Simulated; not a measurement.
# Rb2Zn2P: a trial structure relaxed

Aim: relax Rb2Zn2P from this start, YAl2Si2 type (P-3m1, No. 164), and see where it ends.

Computed with an electronic-structure code (DFT PBE, scalar-relativistic, plane waves, PAW, unless a step's input says otherwise).

### Step 1. The system as given

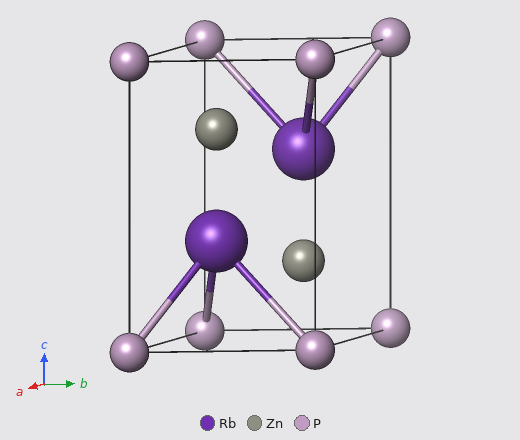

The starting structure, seen slightly off an axis (rubidium purple, zinc grey, phosphorus pink). Atoms on the faces are drawn again on the opposite ones.

Coordinates:

```
CELL_PARAMETERS angstrom
4.70730 0.00000 0.00000
-2.35365 4.07664 0.00000
0.00000 0.00000 7.38468
ATOMIC_POSITIONS crystal
Rb 0.33333 0.66667 0.64440
Rb 0.66667 0.33333 0.35560
Zn 0.33333 0.66667 0.25990
Zn 0.66667 0.33333 0.74010
P 0.00000 0.00000 0.00000
```

### Step 2. A first look at the start

File input.yaml:

```yaml
crystal:
  lattice:
    - [4.7073007878, 0.0, 0.0]
    - [-2.353650394, 4.0766420655, 0.0]
    - [0.0, 0.0, 7.3846806945]
  atoms:
    - { symbol: Rb, position: [0.3333333333, 0.6666666667, 0.6444] }
    - { symbol: Rb, position: [0.6666666667, 0.3333333333, 0.3556] }
    - { symbol: Zn, position: [0.3333333333, 0.6666666667, 0.2599] }
    - { symbol: Zn, position: [0.6666666667, 0.3333333333, 0.7401] }
    - { symbol: P, position: [0.0, 0.0, 0.0] }
basis:
  ecutwfc: 420
kpoints:
  mp_grid: { grid: [6, 6, 4] }
hamiltonian:
  xc: pbe
scf:
  occupations: { method: gaussian, width: 0.1 }
  lower_state_search: "off"
output:
  forces: true
  stress: true
  eigenvalues: true
```

On the command line:

```sh
> dft run input.yaml --threads 1 --pin off --max-ram 2560MiB --backend cpu --events-out ev --progress --plain --runs-dir out
```

Log, cut to the lines that bear on the results:

```text
Warning: RAYON_NUM_THREADS=1 ignored (pool sized by the plan → 1); use --threads N
[...]
Pseudopotentials: kind: paw
Pseudopotential: Rb, paw, valence charge 9, recommended cutoff 420 eV (normal), Rb.paw
Pseudopotential: Zn, paw, valence charge 12, recommended cutoff 420 eV (normal), Zn.paw
Pseudopotential: P, paw, valence charge 5, recommended cutoff 420 eV (normal), P.paw
Functional definition: PBE
[...]
Crystal: 5 atoms, lattice volume = 141.712 Å³
Basis set: ecut = 420 eV, 2755 PW (Γ), exchange–correlation on 64×64×100 points (8 copies of the dense FFT grid, shifted against one another)
Bands: 29, of which v1, the nominal top of the filled ones, is band 24 counted from 1 (23 counted from 0)
Symmetry: 12 space group operations
[...]
SCF converged after 9 iterations
Free energy (F): -13923.476511 eV
[...]
E sigma→0 (E₀):  -13923.462905 eV
Entropy (-TS):   -0.027212 eV (-5.442 meV/atom)
Fermi energy:    5.782372 eV
[...]
--- Forces (eV/Å), atoms counted from 1 ---
  atom   1  Rb    -0.00000000    -0.00000000     1.56887439
  atom   2  Rb     0.00000000     0.00000000    -1.56887439
  atom   3  Zn    -0.00000000    -0.00000000    -3.19652776
  atom   4  Zn     0.00000000     0.00000000     3.19652776
  atom   5  P      0.00000000    -0.00000000    -0.00000000
[...]
--- Stress (GPa, compression-positive) ---
        9.402252       0.000000       0.000000
        0.000000       9.402252       0.000000
        0.000000       0.000000       4.736082
  P = ⅓ Tr σ = 7.8469 GPa (78.469 kbar)
--- Band table (eV; the first three rows and the last of 24) ---
[...]
```

Wall time 7 s (1 thread of Arm Neoverse V1, shared host); peak memory 0.4 GiB.

From the probe: pressure 7.8 GPa, largest force 3.20 eV/Å, gap on this mesh none (metal). With stress or forces this large, a rough relaxation on a coarse mesh goes ahead of the careful one.

[end of part 1 of 3]
